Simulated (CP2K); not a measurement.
# Pade/SZV-MOLOPT-SR-GTH (core potential) run of C4H10S (diethyl sulfide)

Aim: the vertical ionisation energy of C4H10S (diethyl sulfide) at Pade/SZV-MOLOPT-SR-GTH (core potential), from 2 runs. 

Program for the calculation: CP2K 2026.2.

1 further run of the same task is left out (set aside as unsound or not needed).

**1. The structure to begin with**

The species is C4H10S (15 atoms), meant as a singlet with charge 0. SMILES: `CCSCC`. The shape is that of a PBE0-D4/def2-TZVP optimisation. This is one conformer, not always the lowest.

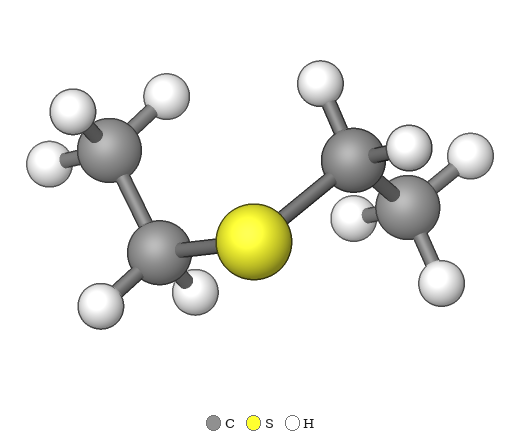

The structure, seen from a chosen angle (carbon grey, sulfur yellow, hydrogen white).

**2. The energy at Pade/SZV-MOLOPT-SR-GTH (core potential)**

gas.inp reads:

```
&GLOBAL
  PROJECT_NAME gas
  RUN_TYPE ENERGY
  PRINT_LEVEL MEDIUM
&END GLOBAL

&FORCE_EVAL
  METHOD QS
  &DFT
    BASIS_SET_FILE_NAME BASIS_MOLOPT
    POTENTIAL_FILE_NAME GTH_POTENTIALS
    &QS
      METHOD GPW
      EPS_DEFAULT 1.0E-10
    &END QS
    ! real-space grids
    &MGRID
      CUTOFF 400
      REL_CUTOFF 50
      NGRIDS 4
    &END MGRID
    ! no periodic images
    &POISSON
      PERIODIC NONE
      POISSON_SOLVER MULTIPOLE
    &END POISSON
    ! self-consistent field
    &SCF
      SCF_GUESS ATOMIC
      EPS_SCF 1.0E-06
      MAX_SCF 100
      ADDED_MOS 3
      &DIAGONALIZATION
        ALGORITHM STANDARD
      &END DIAGONALIZATION
      &MIXING
        METHOD PULAY_MIXING
        ALPHA 0.3
        NBUFFER 8
      &END MIXING
    &END SCF
    &XC
      &XC_FUNCTIONAL PADE
      &END XC_FUNCTIONAL
    &END XC
    ! extra output
    &PRINT
      &MOMENTS
        PERIODIC F
        REFERENCE COM
        MAX_MOMENT 1
      &END MOMENTS
      &MO ON
        ENERGIES T
        OCCUPATION_NUMBERS T
        NDIGITS 6
        &EACH
          QS_SCF 0
        &END EACH
        ADD_LAST NUMERIC
      &END MO
      &HIRSHFELD OFF
      &END HIRSHFELD
    &END PRINT
  &END DFT
  &SUBSYS
    ! vacuum box
    &CELL
      ABC 12.3 10.1 10.4
      PERIODIC NONE
    &END CELL
    &COORD
      C     -1.973500     0.077200    -0.225200
      C     -0.909300    -0.781100    -0.878900
      S      0.234800    -1.576900     0.269900
      C      1.046600    -0.160100     1.041900
      C      1.852100     0.706000     0.094600
      H     -2.543000    -0.499300     0.506200
      H     -2.666800     0.464900    -0.977100
      H     -1.537200     0.936200     0.289400
      H     -1.365700    -1.620400    -1.409900
      H     -0.344200    -0.212900    -1.622000
      H      0.307100     0.431800     1.587200
      H      1.697200    -0.614700     1.793500
      H      2.597900     0.111800    -0.436800
      H      1.214400     1.189000    -0.649100
      H      2.367900     1.497700     0.645600
    &END COORD
    &TOPOLOGY
      &CENTER_COORDINATES
      &END CENTER_COORDINATES
    &END TOPOLOGY
    &KIND C
      BASIS_SET SZV-MOLOPT-SR-GTH-q4
      POTENTIAL GTH-PADE-q4
    &END KIND
    &KIND S
      BASIS_SET SZV-MOLOPT-SR-GTH-q6
      POTENTIAL GTH-PADE-q6
    &END KIND
    &KIND H
      BASIS_SET SZV-MOLOPT-SR-GTH-q1
      POTENTIAL GTH-PADE-q1
    &END KIND
  &END SUBSYS
&END FORCE_EVAL
```

Command:

```sh
$ OMP_NUM_THREADS=1 cp2k.psmp -i gas.inp -o gas.out
```

Standard output, shortened:

```text
CP2K| version string:                                       CP2K version 2026.2
[...]
 GLOBAL| Method name                                                        CP2K
[...]
 GLOBAL| Run type                                                         ENERGY
[...]
 DFT| Spin restricted Kohn-Sham (RKS) calculation                            RKS
 DFT| Multiplicity                                                             1
[...]
 DFT| Charge                                                                   0
[...]
 FUNCTIONAL| PADE:
 QS| Method:                                                                 GPW
[...]
 QS| Density cutoff [a.u.]:                                                200.0
[...]
 QS| Relative density cutoff [a.u.]:                                        25.0
[...]
                             - Atoms:                                         15
[...]
                             - Spherical basis functions:                     30
[...]
 Number of electrons:                                                         32
[...]
     1 NoMix/Diag. 0.30E+00    0.7     1.30949720       -36.5663842996 -3.66E+01
[...]
    15 Pulay/Diag. 0.30E+00    1.4     0.00000058       -38.6050319384 -2.67E-06
  *** SCF run converged in    15 steps ***
[...]
  Overlap energy of the core charge distribution:               0.00000553012129
  Self energy of the core charge distribution:                -90.04028715873642
  Core Hamiltonian energy:                                     28.53800818780919
  Hartree energy:                                              35.78520448015682
  Exchange-correlation energy:                                -12.88796297771081
  Total energy:                                               -38.60503193835993
[...]
                     Mulliken Population Analysis
 #  Atom  Element  Kind  Atomic population                           Net charge
       1     C        1          4.353285                             -0.353285
       2     C        1          4.316816                             -0.316816
       3     S        2          5.821967                              0.178033
       4     C        1          4.316796                             -0.316796
       5     C        1          4.353280                             -0.353280
       6     H        3          0.881656                              0.118344
       7     H        3          0.882280                              0.117720
       8     H        3          0.885785                              0.114215
       9     H        3          0.879567                              0.120433
      10     H        3          0.889600                              0.110400
      11     H        3          0.889612                              0.110388
      12     H        3          0.879659                              0.120341
[...]
  Dipole moment [Debye]
    X= -0.1129821E+00 Y=  0.7484463E+00 Z= -0.1281980E+00  Total=      0.7677054
 ENERGY| Total FORCE_EVAL ( QS ) energy [hartree]            -38.605031938359929
[...]
```

It took 23 s on 1 thread of Arm Neoverse N1, shared host; peak memory 1.5 GiB.

**3. The doublet cation at the same level**

molecule.xyz reads:

```xyz
15

C     -1.973500     0.077200    -0.225200
C     -0.909300    -0.781100    -0.878900
S      0.234800    -1.576900     0.269900
C      1.046600    -0.160100     1.041900
C      1.852100     0.706000     0.094600
H     -2.543000    -0.499300     0.506200
H     -2.666800     0.464900    -0.977100
H     -1.537200     0.936200     0.289400
H     -1.365700    -1.620400    -1.409900
H     -0.344200    -0.212900    -1.622000
H      0.307100     0.431800     1.587200
H      1.697200    -0.614700     1.793500
H      2.597900     0.111800    -0.436800
H      1.214400     1.189000    -0.649100
H      2.367900     1.497700     0.645600
```

gas.inp reads:

```
&GLOBAL
 PROJECT_NAME gas
 RUN_TYPE ENERGY
 PRINT_LEVEL MEDIUM
&END GLOBAL

&FORCE_EVAL
 METHOD Quickstep
 &DFT
  BASIS_SET_FILE_NAME BASIS_MOLOPT
  POTENTIAL_FILE_NAME GTH_POTENTIALS
  CHARGE 1
  MULTIPLICITY 2
  LSD T
  &QS
   METHOD GPW
   EPS_DEFAULT 1.0E-10
  &END QS
  # plane-wave cutoff in Ry
  &MGRID
   CUTOFF 400
   REL_CUTOFF 50
   NGRIDS 4
  &END MGRID
  &POISSON
   PERIODIC NONE
   POISSON_SOLVER MULTIPOLE
  &END POISSON
  # self-consistent field
  &SCF
   SCF_GUESS ATOMIC
   EPS_SCF 1.0E-06
   MAX_SCF 30
   &OT
    MINIMIZER CG
    PRECONDITIONER FULL_SINGLE_INVERSE
   &END OT
   &OUTER_SCF
    EPS_SCF 1.0E-06
    MAX_SCF 5
   &END OUTER_SCF
  &END SCF
  &XC
   &XC_FUNCTIONAL PADE
   &END XC_FUNCTIONAL
  &END XC
  &PRINT
   &MOMENTS
    PERIODIC F
    REFERENCE COM
    MAX_MOMENT 1
   &END MOMENTS
   &MO_CUBES
    NLUMO 1
    NHOMO -1
    WRITE_CUBE F
   &END MO_CUBES
   &HIRSHFELD OFF
   &END HIRSHFELD
  &END PRINT
 &END DFT
 &SUBSYS
  # box in angstrom
  &CELL
   ABC 12.3 10.1 10.4
   PERIODIC NONE
  &END CELL
  &TOPOLOGY
   COORD_FILE_NAME molecule.xyz
   COORD_FILE_FORMAT XYZ
   &CENTER_COORDINATES
   &END CENTER_COORDINATES
  &END TOPOLOGY
  &KIND C
   BASIS_SET SZV-MOLOPT-SR-GTH-q4
   POTENTIAL GTH-PADE-q4
  &END KIND
  &KIND S
   BASIS_SET SZV-MOLOPT-SR-GTH-q6
   POTENTIAL GTH-PADE-q6
  &END KIND
  &KIND H
   BASIS_SET SZV-MOLOPT-SR-GTH-q1
   POTENTIAL GTH-PADE-q1
  &END KIND
 &END SUBSYS
&END FORCE_EVAL
```

Command:

```sh
$ OMP_NUM_THREADS=1 cp2k.psmp gas.inp > gas.out
```

Standard output, shortened:

```text
CP2K| version string:                                       CP2K version 2026.2
[...]
 GLOBAL| Method name                                                        CP2K
[...]
 GLOBAL| Run type                                                         ENERGY
[...]
 DFT| Spin unrestricted (spin-polarized) Kohn-Sham calculation               UKS
 DFT| Multiplicity                                                             2
[...]
 DFT| Charge                                                                   1
[...]
 FUNCTIONAL| PADE:
 QS| Method:                                                                 GPW
[...]
 QS| Density cutoff [a.u.]:                                                200.0
[...]
 QS| Relative density cutoff [a.u.]:                                        25.0
[...]
                             - Atoms:                                         15
[...]
                             - Spherical basis functions:                     30
[...]
 Number of electrons:                                                         16
[...]
     1 OT CG       0.80E-01    1.6     0.11594514       -34.8594347303 -3.49E+01
[...]
     5 OT CG       0.14E+00    2.6     0.00000037       -38.3792253178 -6.23E-11
  *** SCF run converged in     5 steps ***
[...]
  Overlap energy of the core charge distribution:               0.00000553012129
  Self energy of the core charge distribution:                -90.04028715873642
  Core Hamiltonian energy:                                     27.51468120645496
  Hartree energy:                                              36.56221833337234
  Exchange-correlation energy:                                -12.41584322899481
  Total energy:                                               -38.37922531778265
[...]
  Dipole moment [Debye]
    X=  0.8398701E-01 Y= -0.5513475E+00 Z=  0.9477363E-01  Total=      0.5657031
[...]
 HOMO - LUMO gap [eV] :    1.831047
 ENERGY| Total FORCE_EVAL ( QS ) energy [hartree]            -38.379225317782648
[...]
```

Wall time 2.2 min (1 thread of Arm Neoverse N1, shared host); peak memory 0.94 GiB.

**4. What came out**

At Pade/SZV-MOLOPT-SR-GTH (core potential):

```
                                          quantity         value
                      singlet C4H10S: total energy  -38.60503 Eh
                     singlet C4H10S: dipole moment        0.77 D
                       singlet C4H10S: HOMO energy      -1.58 eV
                       singlet C4H10S: LUMO energy       5.74 eV
                     singlet C4H10S: HOMO–LUMO gap       7.31 eV
                      doublet cation: total energy  -38.37923 Eh
doublet cation: HOMO energy (highest over α and β)     -11.93 eV
 doublet cation: LUMO energy (lowest over α and β)     -10.49 eV
                              doublet cation: ⟨S²⟩         0.751
vertical ionisation energy (to the doublet cation)      6.145 eV
```

What this shows: Removing an electron at fixed nuclei costs 6.14 eV (593 kJ/mol). −ε(HOMO) before ionisation, 1.58 eV, is 4.57 eV below this ionisation energy. In a minimal basis such a difference can be off by several eV, whatever the method.
